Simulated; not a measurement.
**Nudged elastic band of CH6OSn**

CH6OSn, computed with RKS B3LYP/def2-SVP.

One setting was made poor on purpose. It belongs to a series of runs on one base structure; here: band between the two ends. Figures and captions count atoms from 1; the log counts them from 0 in places.

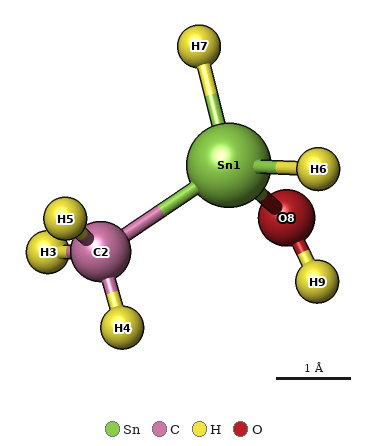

The structure as given in the input (ball-and-stick view, seen at a tilt; atoms are numbered from 1 in the order of the input). Sticks mark near contacts.

Input file:
```yaml
crystal:
  periodic: [false, false, false]
  atoms:
    - { symbol: Sn, position_ang: [0.359884, 0.072083, 0.084617] }
    - { symbol: C, position_ang: [1.021671, 0.002781, 2.148754] }
    - { symbol: H, position_ang: [0.149613, 0.055331, 2.816233] }
    - { symbol: H, position_ang: [1.572094, -0.929002, 2.343583] }
    - { symbol: H, position_ang: [1.683471, 0.858036, 2.353072] }
    - { symbol: H, position_ang: [1.684131, -0.127211, -1.010403] }
    - { symbol: H, position_ang: [-0.553612, 1.483315, -0.266193] }
    - { symbol: O, position_ang: [-0.974198, -1.391451, -0.249092] }
    - { symbol: H, position_ang: [-0.566155, -2.268481, -0.235871] }
basis:
  gaussian: { orbitals: def2-SVP }
hamiltonian:
  xc: b3lyp
neb:
  order_check: false
  images: 9
  f_tol: 0.5
  max_iterations: 60
  final_atoms:
    - { symbol: Sn, position_ang: [-1.14922293, 0.07876542, -2.05389381] }
    - { symbol: C, position_ang: [2.03853349, -0.34897625, 2.2656912] }
    - { symbol: H, position_ang: [1.28525384, -0.37299078, 1.46459958] }
    - { symbol: H, position_ang: [2.0527135, -1.31356452, 2.79438876] }
    - { symbol: H, position_ang: [1.79949037, 0.45205253, 2.9810006] }
    - { symbol: H, position_ang: [3.0320557, -0.16069508, 1.83274405] }
    - { symbol: H, position_ang: [-2.89779638, 0.20331767, -1.59040313] }
    - { symbol: O, position_ang: [-0.53672762, -0.37170786, -0.18284581] }
    - { symbol: H, position_ang: [-1.24740097, -0.41080013, 0.47341856] }
  initial_path:
    images:
      - { positions_ang: [[0.359884, 0.072083, 0.084617], [1.021671, 0.002781, 2.148754], [0.149613, 0.055331, 2.816233], [1.572094, -0.929002, 2.343583], [1.683471, 0.858036, 2.353072], [1.684131, -0.127211, -1.010403], [-0.553612, 1.483315, -0.266193], [-0.974198, -1.391451, -0.249092], [-0.566155, -2.268481, -0.235871]] }
      - { positions_ang: [[0.2922518, 0.06208198, 0.06666443], [1.09272442, -0.00274262, 2.10183308], [0.19346291, -0.02449427, 2.70338088], [1.68487059, -0.89213762, 2.33194703], [1.66649548, 0.88360856, 2.34563376], [1.7271568, -0.09939568, -0.71169186], [-0.59985971, 1.47778069, -0.32666816], [-0.95602223, -1.42531976, -0.34338438], [-0.72418106, -2.2239803, -0.18301478]] }
      - { positions_ang: [[0.2246196, 0.05208095, 0.04871186], [1.16377784, -0.00826625, 2.05491216], [0.23731282, -0.10431953, 2.59052876], [1.79764718, -0.85527324, 2.32031107], [1.64951996, 0.90918113, 2.33819553], [1.77018261, -0.07158035, -0.41298072], [-0.64610743, 1.47224639, -0.38714332], [-0.93784647, -1.45918851, -0.43767676], [-0.88220713, -2.17947959, -0.13015857]] }
      - { positions_ang: [[0.15698741, 0.04207993, 0.03075929], [1.23483127, -0.01378987, 2.00799124], [0.28116273, -0.1841448, 2.47767664], [1.91042376, -0.81840885, 2.3086751], [1.63254445, 0.93475369, 2.33075729], [1.81320841, -0.04376503, -0.11426958], [-0.69235514, 1.46671208, -0.44761848], [-0.9196707, -1.49305727, -0.53196914], [-1.04023319, -2.13497889, -0.07730235]] }
      - { positions_ang: [[0.08935521, 0.03207891, 0.01280672], [1.30588469, -0.01931349, 1.96107032], [0.32501265, -0.26397007, 2.36482452], [2.02320035, -0.78154447, 2.29703913], [1.61556893, 0.96032626, 2.32331906], [1.85623422, -0.0159497, 0.18444156], [-0.73860285, 1.46117778, -0.50809364], [-0.90149494, -1.52692602, -0.62626152], [-1.19825925, -2.09047818, -0.02444613]] }
      - { positions_ang: [[0.02172301, 0.02207788, -0.00514585], [1.37693811, -0.02483711, 1.9141494], [0.36886256, -0.34379533, 2.2519724], [2.13597694, -0.74468009, 2.28540317], [1.59859341, 0.98589882, 2.31588082], [1.89926002, 0.01186562, 0.4831527], [-0.78485057, 1.45564347, -0.5685688], [-0.88331917, -1.56079478, -0.7205539], [-1.35628532, -2.04597748, 0.02841008]] }
      - { positions_ang: [[-0.21246618, 0.03341539, -0.41489544], [1.50925719, -0.08966494, 1.98445776], [0.55214081, -0.34963442, 2.09449783], [2.11932425, -0.85845698, 2.38720028], [1.6387728, 0.87912956, 2.44890477], [2.12581916, -0.02264652, 0.75307097], [-1.20743973, 1.20517831, -0.77293567], [-0.81400086, -1.32297739, -0.61301228], [-1.33450845, -1.71894201, 0.11741178]] }
      - { positions_ang: [[-0.44665537, 0.0447529, -0.82464503], [1.64157626, -0.15449277, 2.05476612], [0.73541907, -0.35547351, 1.93702327], [2.10267156, -0.97223386, 2.4889974], [1.67895219, 0.7723603, 2.58192873], [2.35237829, -0.05715866, 1.02298924], [-1.63002889, 0.95471315, -0.97730254], [-0.74468255, -1.08516001, -0.50547066], [-1.31273158, -1.39190654, 0.20641347]] }
      - { positions_ang: [[-0.68084455, 0.05609041, -1.23439463], [1.77389534, -0.21932059, 2.12507448], [0.91869733, -0.3613126, 1.77954871], [2.08601888, -1.08601075, 2.59079452], [1.71913159, 0.66559105, 2.71495269], [2.57893743, -0.0916708, 1.29290751], [-2.05261805, 0.70424799, -1.1816694], [-0.67536424, -0.84734263, -0.39792905], [-1.29095471, -1.06487107, 0.29541517]] }
      - { positions_ang: [[-0.91503374, 0.06742791, -1.64414422], [1.90621442, -0.28414842, 2.19538284], [1.10197558, -0.36715169, 1.62207414], [2.06936619, -1.19978764, 2.69259164], [1.75931098, 0.55882179, 2.84797664], [2.80549657, -0.12618294, 1.56282578], [-2.47520721, 0.45378283, -1.38603627], [-0.60604593, -0.60952524, -0.29038743], [-1.26917784, -0.7378356, 0.38441687]] }
      - { positions_ang: [[-1.14922293, 0.07876542, -2.05389381], [2.03853349, -0.34897625, 2.2656912], [1.28525384, -0.37299078, 1.46459958], [2.0527135, -1.31356452, 2.79438876], [1.79949037, 0.45205253, 2.9810006], [3.0320557, -0.16069508, 1.83274405], [-2.89779638, 0.20331767, -1.59040313], [-0.53672762, -0.37170786, -0.18284581], [-1.24740097, -0.41080013, 0.47341856]] }
```

Run as:
```bash
dft run input.yaml --threads 2 --pin off --max-ram 3072MiB --backend cpu --events-out ev --progress --plain --runs-dir out
```

The program's output:
```
Engine: dft, aarch64-unknown-linux-gnu
Functional definition: B3LYP
  parameter a0 = 0.2
  parameter ax = 0.72
  parameter ac = 0.81
  exchange = (1 - a0 - ax)*slater_x + ax*b88_x + a0*exact_x
  correlation = (1 - ac)*vwn_rpa_c + ac*lyp_c
997 factors; integrals over basis functions are off by at most 3.6e-4 eV
mean field evaluation 1: about -9002.5614 eV, gradient 6.9e1 eV
mean field evaluation 2: about -8972.0308 eV, gradient 1.3e2 eV
mean field evaluation 4: about -9012.3454 eV, gradient 1.0e1 eV
mean field evaluation 8: about -9012.6058 eV, gradient 6.1e-2 eV
mean field -9012.60579076 eV, -331.2071538469 hartree, gradient 5.0e-5 eV, S^2 0.000000; 0 other end points of the search recorded, 0 dependent functions left out
the calculation of the forces begins
reference -9012.60604431 eV, -331.2071631648 hartree; 21, 21 occupied and 63, 63 virtual orbitals, 997 factors
996 factors; integrals over basis functions are off by at most 1.2e-3 eV
mean field evaluation 16: about -9002.9228 eV, gradient 6.9e1 eV
mean field evaluation 32: about -9013.0962 eV, gradient 1.2e-5 eV
mean field -9013.09615113 eV, -331.2251742581 hartree, gradient 1.2e-5 eV, S^2 0.000000; 0 other end points of the search recorded, 0 dependent functions left out
[... from here on the field's lines of each further geometry are left out, up to the last ...]
NEB iter   1: max|band force component| = 1.300e2 eV/Å  barrier→ = 31.2941 eV  barrier← = 31.7845 eV  Δτ_max = 0.2000 Å  (303 SCF iters)
NEB iter   2: max|band force component| = 6.707e1 eV/Å  barrier→ = 17.5021 eV  barrier← = 17.9924 eV  Δτ_max = 0.2000 Å  (299 SCF iters)
NEB iter   3: max|band force component| = 3.174e1 eV/Å  barrier→ = 6.4537 eV  barrier← = 6.9440 eV  Δτ_max = 0.1962 Å  (282 SCF iters)
NEB iter   4: max|band force component| = 1.562e1 eV/Å  barrier→ = 2.6638 eV  barrier← = 3.1542 eV  Δτ_max = 0.2000 Å  (285 SCF iters)
NEB iter   5: max|band force component| = 7.388e0 eV/Å  barrier→ = 2.7185 eV  barrier← = 3.2089 eV  Δτ_max = 0.2000 Å  (274 SCF iters)
NEB iter   6: max|band force component| = 3.592e0 eV/Å  barrier→ = 1.7547 eV  barrier← = 2.2451 eV  Δτ_max = 0.2000 Å  (277 SCF iters)
NEB iter   7: max|band force component| = 2.520e0 eV/Å  barrier→ = 2.2402 eV  barrier← = 2.7305 eV  Δτ_max = 0.2000 Å  (259 SCF iters)
NEB iter   8: max|band force component| = 4.263e0 eV/Å  barrier→ = 2.7325 eV  barrier← = 3.2228 eV  Δτ_max = 0.1001 Å  (267 SCF iters)
NEB iter   9: max|band force component| = 2.239e0 eV/Å  barrier→ = 2.5481 eV  barrier← = 3.0384 eV  Δτ_max = 0.1014 Å  (257 SCF iters)
NEB iter  10: max|band force component| = 1.524e0 eV/Å  barrier→ = 2.3891 eV  barrier← = 2.8795 eV  Δτ_max = 0.1005 Å  (258 SCF iters)
NEB iter  11: max|band force component| = 1.205e0 eV/Å  barrier→ = 2.3016 eV  barrier← = 2.7920 eV  Δτ_max = 0.1009 Å  (258 SCF iters)
NEB iter  12: max|band force component| = 7.804e-1 eV/Å  barrier→ = 2.4014 eV  barrier← = 2.8918 eV  CI = image 3  Δτ_max = 0.1660 Å  (259 SCF iters)
the calculation of the forces begins
reference -9013.08894683 eV, -331.2249095048 hartree; 21, 21 occupied and 63, 63 virtual orbitals, 996 factors
997 factors; integrals over basis functions are off by at most 6.6e-4 eV
mean field evaluation 1120: about -9010.1655 eV, gradient 1.3e-2 eV
mean field -9010.16548990 eV, -331.1174744443 hartree, gradient 1.1e-5 eV, S^2 0.000000; 1 other end points of the search recorded, 0 dependent functions left out
the calculation of the forces begins
reference -9010.16572891 eV, -331.1174832279 hartree; 21, 21 occupied and 63, 63 virtual orbitals, 997 factors
NEB iter  13: max|band force component| = 2.686e-1 eV/Å  barrier→ = 2.4403 eV  barrier← = 2.9307 eV  CI = image 3  Δτ_max = 0.0000 Å  (503 SCF iters)
```

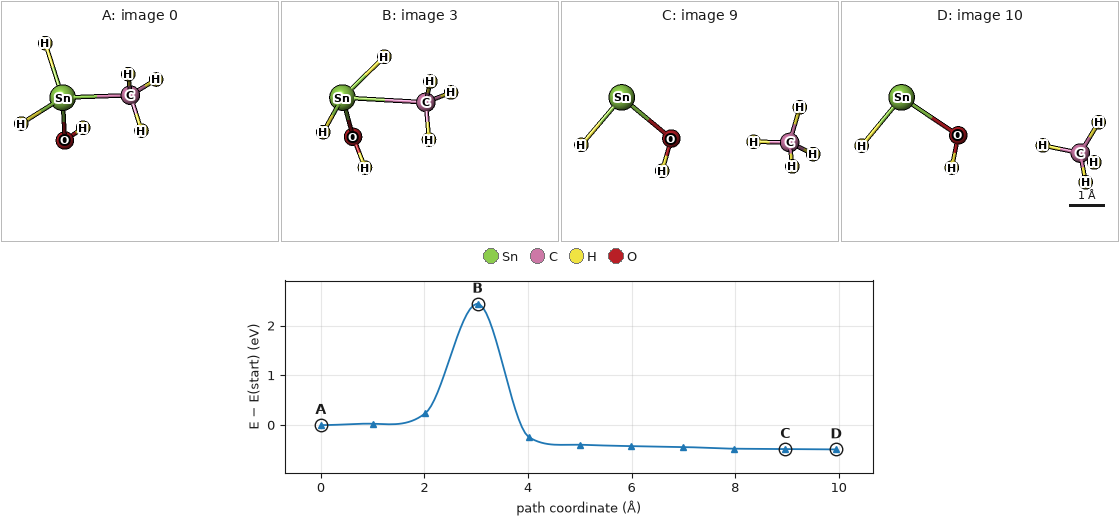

Images of the last band (counted from 0; ball-and-stick, seen at a tilt) above the energy along the path; the line is a cubic interpolation that uses the forces. The highest image is number 3, 2.440 eV above the start and 2.931 eV above the end (the climbing image); the end lies 0.490 eV below the start. The path is 9.96 Å long. The band converged in 13 iterations.

```
Total energy: -9010.16572891 eV, -331.1174832279 hartree
Atom 0 at     0.327277     0.105928    -0.490137 Å, force    -0.089373    -0.070322     0.019166 eV/Å
Atom 1 at     1.136103    -0.038012     1.918505 Å, force     0.140511     0.100034    -0.014185 eV/Å
Atom 2 at     0.185674    -0.076709     2.465718 Å, force    -0.144222     0.016788    -0.074339 eV/Å
Atom 3 at     1.717306    -0.952798     2.103468 Å, force    -0.009781     0.044971    -0.115139 eV/Å
Atom 4 at     1.703199     0.860553     2.194585 Å, force     0.004554    -0.001183     0.089694 eV/Å
Atom 5 at     1.880331     0.097537     0.199887 Å, force     0.055456    -0.068137     0.051182 eV/Å
Atom 6 at    -0.852656     1.291545    -0.062772 Å, force     0.031769    -0.035654     0.082395 eV/Å
Atom 7 at    -0.521183    -1.717135    -0.517480 Å, force    -0.177135    -0.054102     0.113005 eV/Å
Atom 8 at    -1.199152    -1.815507     0.172927 Å, force     0.188223     0.067604    -0.151779 eV/Å
Dipole moment:    -0.026664     0.285938     0.240043 e Å
this run last wrote the band of iteration 13 to [file]
```

The last band as extended XYZ (Å, eV, eV/Å):
```
9
Properties=species:S:1:pos:R:3:forces:R:3 image=0 energy=-9012.60579
Sn    0.3599    0.0721    0.0846    0.0014  -0.0049   0.0073
C     1.0217    0.0028    2.1488    0.0004   0.0130  -0.0016
H     0.1496    0.0553    2.8162   -0.0017  -0.0028  -0.0039
H     1.5721   -0.9290    2.3436   -0.0003  -0.0032  -0.0015
H     1.6835    0.8580    2.3531    0.0009  -0.0027  -0.0017
H     1.6841   -0.1272   -1.0104   -0.0008   0.0018   0.0023
H    -0.5536    1.4833   -0.2662   -0.0013  -0.0046  -0.0001
O    -0.9742   -1.3915   -0.2491    0.0187  -0.0193   0.0033
H    -0.5662   -2.2685   -0.2359   -0.0174   0.0227  -0.0042
9
Properties=species:S:1:pos:R:3:forces:R:3 image=1 energy=-9012.57956
Sn    0.4445    0.0753    0.0068    0.0002   0.0287   0.0247
C     1.0081   -0.0548    2.1031   -0.0154  -0.0150  -0.0149
H     0.1353   -0.3593    2.7008    0.0096   0.0160  -0.0094
H     1.8146   -0.7882    2.2462    0.0015  -0.0006  -0.0199
H     1.3501    0.9295    2.4563    0.0043  -0.0006  -0.0110
H     1.7766   -0.0740   -1.0741    0.0293   0.0069   0.0272
H    -0.4482    1.5159   -0.3163   -0.0048  -0.0319   0.0080
O    -0.7707   -1.4559   -0.4469   -0.0144   0.0306  -0.0754
H    -0.9334   -2.0331    0.3089   -0.0103  -0.0340   0.0707
9
Properties=species:S:1:pos:R:3:forces:R:3 image=2 energy=-9012.36456
Sn    0.3657    0.0704    0.0064    0.0131  -0.1655   0.6090
C     1.0227   -0.0398    2.0552   -0.0783   0.0046   0.0688
H     0.1939   -0.0785    2.7644   -0.0388  -0.0212   0.3409
H     1.6579   -0.9355    2.1395   -0.0924   0.0105   0.0772
H     1.6498    0.8477    2.2380   -0.0838  -0.0070   0.0894
H     1.9606    0.1186   -0.5640    0.0894   0.0536  -0.8568
H    -0.7807    1.3235   -0.2573    0.0970   0.0651  -0.2111
O    -0.5017   -1.6687   -0.5227    0.0300   0.0907   0.0063
H    -1.1913   -1.8823    0.1252    0.0639  -0.0308  -0.1237
9
Properties=species:S:1:pos:R:3:forces:R:3 image=3 energy=-9010.16549
Sn    0.3273    0.1059   -0.4901   -0.0894  -0.0703   0.0192
C     1.1361   -0.0380    1.9185    0.1405   0.1000  -0.0142
H     0.1857   -0.0767    2.4657   -0.1442   0.0168  -0.0743
H     1.7173   -0.9528    2.1035   -0.0098   0.0450  -0.1151
H     1.7032    0.8606    2.1946    0.0046  -0.0012   0.0897
H     1.8803    0.0975    0.1999    0.0555  -0.0681   0.0512
H    -0.8527    1.2915   -0.0628    0.0318  -0.0357   0.0824
O    -0.5212   -1.7171   -0.5175   -0.1771  -0.0541   0.1130
H    -1.1992   -1.8155    0.1729    0.1882   0.0676  -0.1518
9
Properties=species:S:1:pos:R:3:forces:R:3 image=4 energy=-9012.85069
Sn    0.2073    0.1036   -0.9825   -0.1605  -0.0067  -0.5028
C     1.3558   -0.0117    1.8810    0.2733  -0.0701  -0.1444
H     0.2765   -0.0323    2.0902    0.1056   0.0598  -0.2692
H     1.8063   -0.9505    2.2284    0.0733   0.0119   0.0896
H     1.8130    0.8563    2.3693    0.0458   0.0263   0.1711
H     1.6289    0.0671    0.7945   -0.1816  -0.0134   0.5916
H    -0.9354    1.1528   -0.0427   -0.0669  -0.1248   0.0300
O    -0.5356   -1.7155   -0.5060    0.0770   0.0996  -0.0458
H    -1.2399   -1.7143    0.1525   -0.1659   0.0174   0.0799
9
Properties=species:S:1:pos:R:3:forces:R:3 image=5 energy=-9013.00135
Sn    0.0840   -0.0352   -1.2002    0.0040   0.1219  -0.1429
C     1.5557    0.0206    2.0695    0.0554   0.1003  -0.2643
H     0.4853   -0.1712    2.2250    0.0144  -0.0033   0.0542
H     2.1454   -0.8559    2.3674   -0.0079  -0.0354   0.0201
H     1.8737    0.9029    2.6418   -0.0458  -0.0100   0.0498
H     1.7477    0.2227    0.9962    0.0134  -0.0427   0.1826
H    -1.1352    1.0368   -0.3844    0.0398  -0.0193   0.0333
O    -0.8216   -1.7505   -0.6743   -0.1397  -0.0616   0.2365
H    -1.5581   -1.6147   -0.0562    0.0663  -0.0499  -0.1695
9
Properties=species:S:1:pos:R:3:forces:R:3 image=6 energy=-9013.02981
Sn   -0.1451    0.0953   -1.3037   -0.0287  -0.1336   0.0441
C     1.6966   -0.0813    2.0658    0.0644   0.0250   0.0143
H     0.7021   -0.5165    1.8953    0.0041  -0.0249  -0.0254
H     2.3241   -0.8094    2.5995   -0.0211  -0.0089   0.0064
H     1.6139    0.8381    2.6630   -0.0304  -0.0091  -0.0012
H     2.1773    0.1515    1.1028   -0.0183   0.0074   0.0023
H    -1.4438    1.1483   -0.6069   -0.0231   0.0240  -0.0002
O    -0.8611   -1.6009   -0.4602   -0.0284   0.1093  -0.0417
H    -1.6872   -1.4696    0.0291    0.0815   0.0109   0.0014
9
Properties=species:S:1:pos:R:3:forces:R:3 image=7 energy=-9013.04729
Sn   -0.3462    0.2624   -1.3372    0.0518   0.0029  -0.0564
C     1.8371   -0.1800    2.1095    0.0735   0.0806  -0.0340
H     0.9374   -0.6701    1.7132   -0.0105  -0.0350  -0.0268
H     2.3300   -0.8424    2.8343    0.0014  -0.0319   0.0137
H     1.5686    0.7626    2.6089   -0.0243  -0.0020   0.0054
H     2.5368    0.0346    1.2854   -0.0476  -0.0303   0.0459
H    -1.9300    1.1017   -1.0414    0.0012  -0.0372   0.0142
O    -0.8286   -1.3883   -0.2709   -0.0892   0.1256  -0.0248
H    -1.7283   -1.3251    0.0830    0.0437  -0.0726   0.0628
9
Properties=species:S:1:pos:R:3:forces:R:3 image=8 energy=-9013.08136
Sn   -0.7196    0.1163   -1.7485   -0.0010  -0.0201   0.0091
C     1.8917   -0.2324    2.1356    0.0008  -0.0053   0.0119
H     1.0936   -0.6242    1.4887   -0.0021   0.0035  -0.0129
H     2.2665   -1.0372    2.7845    0.0022   0.0015   0.0055
H     1.5039    0.5859    2.7603   -0.0046  -0.0049   0.0004
H     2.7190    0.1454    1.5168   -0.0024  -0.0034  -0.0034
H    -2.1598    1.0509   -1.1682   -0.0150   0.0012   0.0045
O    -0.7529   -1.1974   -0.2117    0.0146   0.0032  -0.0141
H    -1.4655   -1.0520    0.4272    0.0075   0.0244  -0.0008
9
Properties=species:S:1:pos:R:3:forces:R:3 image=9 energy=-9013.08869
Sn   -0.8889    0.1835   -1.8585    0.0336   0.0111   0.0106
C     1.9887   -0.2909    2.2017   -0.0073   0.0053   0.0101
H     1.1709   -0.5321    1.5071   -0.0075   0.0076   0.0053
H     2.2061   -1.1602    2.8393    0.0152  -0.0093  -0.0072
H     1.7028    0.5589    2.8396   -0.0046   0.0035  -0.0091
H     2.8898   -0.0249    1.6293    0.0125  -0.0080   0.0138
H    -2.6134    0.6187   -1.5219   -0.0358  -0.0110  -0.0056
O    -0.6394   -0.7782   -0.0979   -0.0422  -0.0338  -0.0378
H    -1.4397   -0.8194    0.4459    0.0362   0.0345   0.0200
9
Properties=species:S:1:pos:R:3:forces:R:3 image=10 energy=-9013.09615
Sn   -1.1492    0.0788   -2.0539   -0.0003  -0.0001  -0.0005
C     2.0385   -0.3490    2.2657    0.0000  -0.0003   0.0005
H     1.2853   -0.3730    1.4646    0.0003   0.0004  -0.0001
H     2.0527   -1.3136    2.7944   -0.0002  -0.0002  -0.0003
H     1.7995    0.4521    2.9810    0.0002  -0.0003   0.0000
H     3.0321   -0.1607    1.8327   -0.0001  -0.0002   0.0000
H    -2.8978    0.2033   -1.5904   -0.0001  -0.0010  -0.0002
O    -0.5367   -0.3717   -0.1828   -0.0001   0.0011   0.0007
H    -1.2474   -0.4108    0.4734    0.0002   0.0005  -0.0001
```

Summary:

- outcome: converged
- highest image above the start: 2.440 eV
- highest image above the end: 2.931 eV
- hardware: 2 threads of Arm Neoverse V1, 24 GiB of memory available, shared host
- wall time: 4.1 min (CPU time 7.7 min)
- peak memory: 0.18 GiB

Notes:

A deliberately poor setting: loose force. Whether the highest image is a saddle point, and of what order, was not checked.
